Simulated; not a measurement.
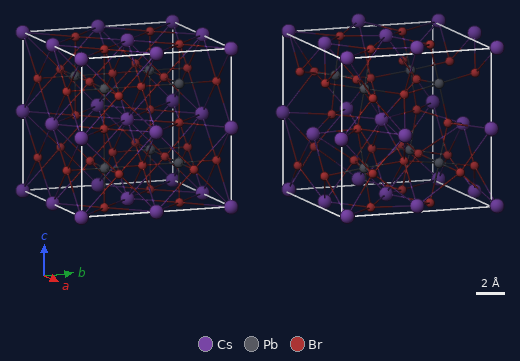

Two geometries of a defect cell of composition Cs8Pb7Br24 (cell charge −1), drawn at one scale. One is the start of a relaxation, the other its converged end. The picture is a ball-and-stick view of the cell of the calculation, seen slightly off an axis.

The calculation used DFT, PBEsol, PAW, plane waves. Settings: plane-wave cutoff 420 eV; k-point mesh 1 × 1 × 1; mesh shifted by (0.25, 0.25, 0.25); collinear spin; atoms relaxed in a fixed cell; force threshold 0.03 eV/Å; at most 80 steps.

> Which geometry has the lower energy?

The right one is the relaxed one. After 17 accepted moves (20 points after the start) the energy has fallen by 0.932 eV per cell of the calculation. Largest force component: 0.35 eV/Å at the start, 0.03 eV/Å at the end. The line search rejected the trial step at point 8 of the run. 2 steps only repeated the SCF at the same geometry. The forces were under the threshold at step 4, but the run went on from there. The largest move is that of a Cs atom, 0.98 Å along +b. Largest moves by element: Cs 0.98 Å, Br 0.74 Å, Pb 0.07 Å. The cell doesn't change. Some distances before and after: Br–Cs 4.159 → 5.513 Å, Br–Cs 4.223 → 5.554 Å, Br–Cs 4.179 → 5.503 Å, Br–Cs 4.166 → 5.465 Å. Bonds break: Br–Cs (4.13 → 5.41 Å), Br–Cs (4.16 → 5.51 Å), Br–Cs (4.17 → 5.46 Å), Br–Cs (4.18 → 5.50 Å). Bond angles that change, for instance: Cs–Br–Pb 91.0° → 120.5°, Cs–Br–Pb 90.4° → 118.7°, Cs–Br–Pb 90.4° → 117.2°. The run took 4.2 min on 1 × NVIDIA H100 80GB HBM3 with 4 threads of AMD EPYC 7R13 Processor, peak memory 1.4 GiB.

Limits of the set-up: the cell is charged, on a uniform background, and energies carry no finite-size correction.
